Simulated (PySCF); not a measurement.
C5H7NO: NMR shielding calculation

C5H7NO, computed with GIAO WP04/pcSseg-1 NMR shielding, non-relativistic, IEF-PCM tetrahydrofuran (PySCF 2.14.0).

The geometry comes from this level: GFN2-xTB. Figures and captions count atoms from 1; the log counts them from 0 in places.

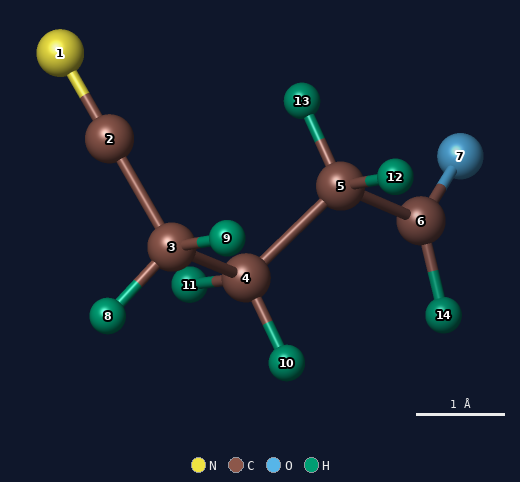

Figure 1. The input geometry (ball-and-stick view, seen at a tilt; atoms are numbered from 1 in the order of the input). Bond lengths as drawn: C–C 1.44 to 1.53 Å, C–H 1.09 to 1.11 Å, C–N 1.14 Å and C–O 1.20 Å.

### Input
```
{"job": {"xc": "WP04", "basis": "pcSseg-1", "solvent": "tetrahydrofuran", "kind": "nmr", "pop": false}, "charge": 0, "multiplicity": 1}
N     -3.038215     0.859328    -0.091703
C     -2.261146     0.022612    -0.053924
C     -1.272995    -1.026977    -0.013756
C      0.082393    -0.538846    -0.540535
C      0.653221     0.583157     0.325790
C      2.037217     0.980884    -0.102906
O      2.462729     2.098543    -0.128817
H     -1.636578    -1.859014    -0.623476
H     -1.178496    -1.371671     1.020337
H      0.776019    -1.382992    -0.554106
H     -0.036485    -0.181130    -1.565636
H      0.737404     0.238253     1.362402
H      0.000879     1.458533     0.316166
H      2.673376     0.118846    -0.392724
```

The first line tells a small driver script what to run in PySCF; the rest is the geometry in Å.

Hardware: 1 CPU thread, shared host.

Command:
```bash
OMP_NUM_THREADS=1 python <driver script> task.json out
```

### Log
```
coarse grid: 11920 points
cycle   1  E = -331.8536079974  dE =  8.717e-01  |g| = 1.152e+00  |ddm| = 3.427e+00
cycle   2  E = -330.9952362378  dE =  8.584e-01  |g| = 2.306e+00  |ddm| = 2.777e+00
cycle   3  E = -332.0811300992  dE = -1.086e+00  |g| = 3.228e-01  |ddm| = 2.215e+00
cycle   4  E = -332.1037127652  dE = -2.258e-02  |g| = 1.129e-01  |ddm| = 2.912e-01
cycle   5  E = -332.1055622912  dE = -1.850e-03  |g| = 7.708e-02  |ddm| = 1.052e-01
cycle   6  E = -332.1067223144  dE = -1.160e-03  |g| = 1.561e-02  |ddm| = 5.019e-02
cycle   7  E = -332.1067727750  dE = -5.046e-05  |g| = 3.943e-03  |ddm| = 1.179e-02
cycle   8  E = -332.1067760749  dE = -3.300e-06  |g| = 7.393e-04  |ddm| = 3.339e-03
final grid: 115848 points
cycle   9  E = -332.1848289830  dE = -4.551e-05  |g| = 1.052e-02  |ddm| = 3.055e-02
cycle  10  E = -332.1847687334  dE =  6.025e-05  |g| = 2.054e-02  |ddm| = 1.960e-02
cycle  11  E = -332.1848512158  dE = -8.248e-05  |g| = 3.015e-03  |ddm| = 1.352e-02
cycle  12  E = -332.1848530172  dE = -1.801e-06  |g| = 4.144e-04  |ddm| = 2.048e-03
cycle  13  E = -332.1848530292  dE = -1.199e-08  |g| = 3.485e-04  |ddm| = 4.291e-04
cycle  14  E = -332.1848530532  dE = -2.398e-08  |g| = 1.006e-04  |ddm| = 2.479e-04
cycle  15  E = -332.1848530554  dE = -2.222e-09  |g| = 1.348e-05  |ddm| = 7.374e-05
cycle  16  E = -332.1848530555  dE = -3.763e-11  |g| = 4.006e-06  |ddm| = 9.896e-06
```

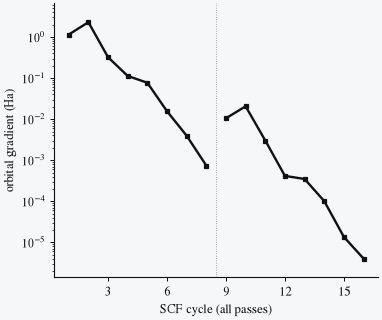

Figure 2. Convergence of the self-consistent field: orbital gradient against the SCF cycle. The dotted line marks the change from a coarse to the final integration grid. The first 8 cycles use a coarse grid, the final grid takes over at cycle 9, and the field converges after 16 cycles in all.

```
converged SCF energy = -332.1848530555

GIAO shielding tensors (ppm)
atom      isotropic    diamagn.    paramagn.     s11        s22        s33       span
  0 N      -17.741     342.366    -360.107   -182.744   -176.220    305.741    488.485
  1 C       50.821     262.432    -211.611    -72.360    -66.708    291.530    363.890
  2 C      154.841     250.039     -95.197    142.100    156.807    165.616     23.516
  3 C      148.403     251.651    -103.248    140.313    147.899    156.996     16.682
  4 C      127.931     253.992    -126.061    105.134    122.542    156.116     50.981
  5 C      -36.731     249.497    -286.228   -128.544    -60.244     78.595    207.140
  6 O     -300.691     399.597    -700.288   -847.342   -404.829    350.098   1197.440
  7 H       29.090      26.482       2.608     24.169     27.729     35.373     11.205
  8 H       29.447      29.392       0.054     25.469     27.992     34.879      9.410
  9 H       29.688      32.092      -2.404     25.688     27.538     35.839     10.152
 10 H       30.125      32.711      -2.586     26.632     28.716     35.028      8.396
 11 H       29.622      32.324      -2.702     26.895     28.362     33.608      6.713
 12 H       29.346      34.285      -4.939     25.475     30.678     31.887      6.413
 13 H       22.370      28.230      -5.860     19.829     20.777     26.504      6.675
```

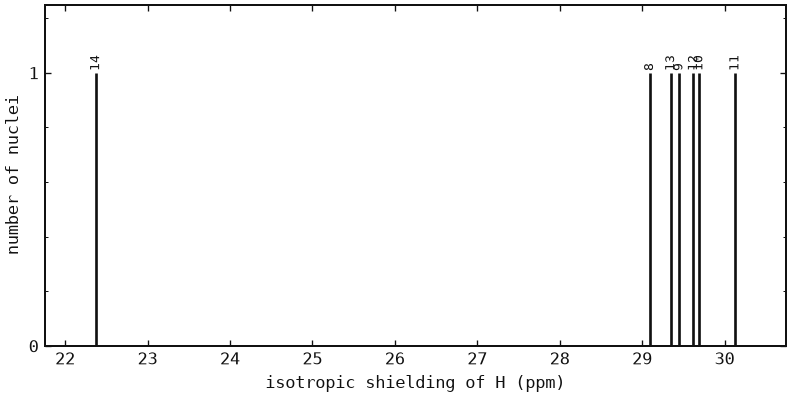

Figure 3. Isotropic shieldings of the hydrogen nuclei in this fixed geometry, labelled by atom number; shielding grows to the right, so chemical shift grows to the left. The least shielded is H14 (22.4 ppm), the most shielded H11 (30.1 ppm).

### Summary

- outcome: converged
- total energy: −332.184853 hartree
- HOMO: −8.75 eV
- LUMO: −3.06 eV
- dipole moment: 6.69 D
- isotropic shielding, N: −17.7 ppm
- isotropic shielding, C: −36.7 to 154.8 ppm
- isotropic shielding, O: −300.7 ppm
- isotropic shielding, H: 22.4 to 30.1 ppm
- wall time: 16 s
- peak memory: 0.85 GiB

Hardware used: one thread of Arm Neoverse V2. The machine was shared with other jobs.
